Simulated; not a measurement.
# NaF in CaO: predicting the transmission of holes through a thicker layer

**Method.** Plane waves with PAW datasets, PBE. A layer of NaF (rock salt 001) is set into CaO (rock salt 001), which serves as both leads, on a net of side 3.369 Å (strains of −1.4 % for the lead and +1.4 % for the layer, against typed lattice constants near PBE's), with spacings from relaxations of each crystal; the joins are as laid, not relaxed. T is the transmission of one spin for holes 0.15 eV into the lead's valence band (from the first grid energy with a channel), at the zone centre across the current, summed over the channels open there; d is the cell's length less the lead's stretch. The valence offset, layer less lead, is −3.34 eV between the band edges, whatever their valley.

The runs shown:

| stack (planes) | d (Å) | T |
| --- | --- | --- |
| CaO 8 / NaF 2 | 4.72 | 0.0136 |
| CaO 8 / NaF 3 | 7.05 | 1.22e−3 |
| CaO 8 / NaF 5 | 11.72 | 9.85e−6 |

**Question.** A further stack, CaO 8 / NaF 7, has d = 16.39 Å. Fit T ∝ exp(−βd) to the rows shown and predict its T.

Working: Take y = ln T: −4.30, −6.71 and −11.53. The means are d = 7.83 Å and y = −7.51; Σ(Δd Δy) = −26.23 and Σ(Δd)² = 25.41, so the slope is −1.032 Å⁻¹ (β = 1.032 Å⁻¹). At d = 16.39 Å, y = −7.51 − 1.032 × 8.56 = −16.35, or T = 7.94e−8.

What the calculation gave: The run gave T = 8.04e−8. The prediction is 0.987 times that, a miss under 10 %.

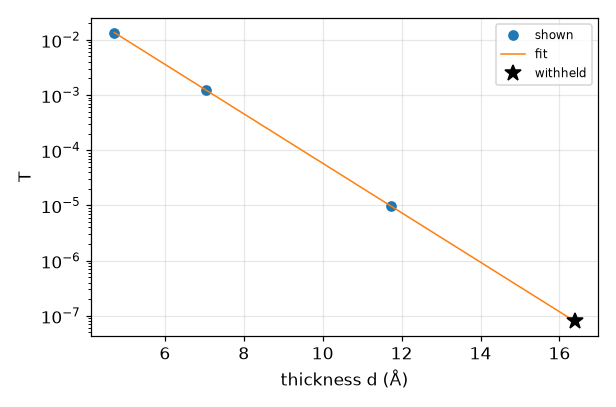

Fit and withheld run.

Caveats: The energy is tied to a grid of 0.09 eV, and to each cell's own Fermi level, so its depth in the band drifts by up to a step between stacks, which bends ln T. Semilocal functionals make gaps too small, often by an eV or more, which enters masses, offsets and β. No spin-orbit coupling. Series are chosen for lead steps under 40 meV (30 for wells), a barrier that blocks and a steady trend in the rows shown; the data set holds 236 series of this kind, and not all pass.

Wall times in the study that this comes from, which may hold more runs than are used here (PBE), all on 4 threads of Arm Neoverse V2, shared host:

| run | formula | atoms | k-mesh | cutoff | runs | wall time |
| --- | --- | --- | --- | --- | --- | --- |
| cell relaxation | CaO | 4 | 8×8×6 | 420 eV | 1 | 1.8 s |
| SCF and bands | CaO | 4 | 8×8×6 | 420 eV | 1 | 1.6 s |
| cell relaxation | NaF | 4 | 8×8×6 | 420 eV | 1 | 1.9 s |
| SCF and bands | NaF | 4 | 8×8×6 | 420 eV | 1 | 1.2 s |
| SCF and transmission | NaCa4O4F | 20 | 8×8×1 | 420 eV | 1 | 9.3 s |
| SCF and transmission | Na3Ca8O8F3 | 22 | 8×8×1 | 420 eV | 1 | 14 s |
| SCF and transmission | Na5Ca8O8F5 | 26 | 8×8×1 | 420 eV | 1 | 20 s |
| SCF, transmission and DOS | Na7Ca8O8F7 | 30 | 8×8×1 | 420 eV | 2 | 26 to 29 s each |
| align-bands (post-processing) | Na7Ca8O8F7 | 30 | – | – | 1 | 0.07 s |
| relaxation of atoms | Na7Ca8O8F7 | 30 | 8×8×1 | 420 eV | 1 | 36 s |
